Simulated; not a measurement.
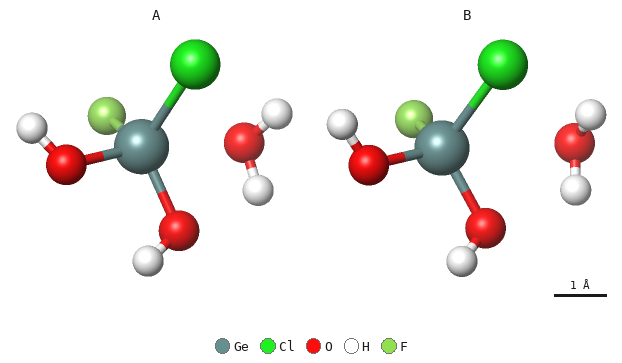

Two geometries of GeH$_{4}$O$_{3}$ClF, drawn at one scale. One is the start of a relaxation, the other its converged end. The picture is a ball-and-stick view, seen at a tilt.

Computed with RKS B3LYP-D4/def2-SVP. Settings: no spin polarisation; force threshold 0.03 eV/Å; at most 50 steps.

Which one is relaxed?

Answer. Structure A is the relaxed one. The run was meant to prepare an end point of a later path (reaction) calculation, from a guessed geometry; whether the relaxed structure still is that end point isn't judged here. The largest move after the best rigid fit is that of an O atom, 0.41 Å. Largest moves by element: O 0.41 Å, H 0.31 Å, Ge 0.21 Å, Cl 0.15 Å, F 0.11 Å. Among the contacts that change: Ge–O 2.964 → 2.391 Å, Cl–Ge 2.200 → 2.174 Å, Ge–O 1.759 → 1.776 Å, H–O 0.984 → 0.969 Å. Among the angles between lasting bonds that change: F–Ge–O 108.7° → 102.6°, O–Ge–O 103.8° → 97.9°, O–Ge–F 113.6° → 119.5°. Among other motions, groups turn about Ge–O by about 20°. The energy falls by 10.7 kJ/mol in 15 accepted moves (17 points after the start). The largest force component goes from 0.72 to 0.023 eV/Å. The line search rejected the trial steps at points 1, 7 of the run, counted from 0.

Time and hardware: the B3LYP-D4/def2-SVP relaxation behind this (10 atoms in its input) took 50 s of wall time on 4 threads of Arm Neoverse V1, with a peak memory of 0.34 GiB. The command was `dft run input.yaml --threads 4 --pin off --max-ram 5120MiB --backend cpu --events-out ev --progress --plain --runs-dir out`. The host was shared with other jobs. The program was a development build.
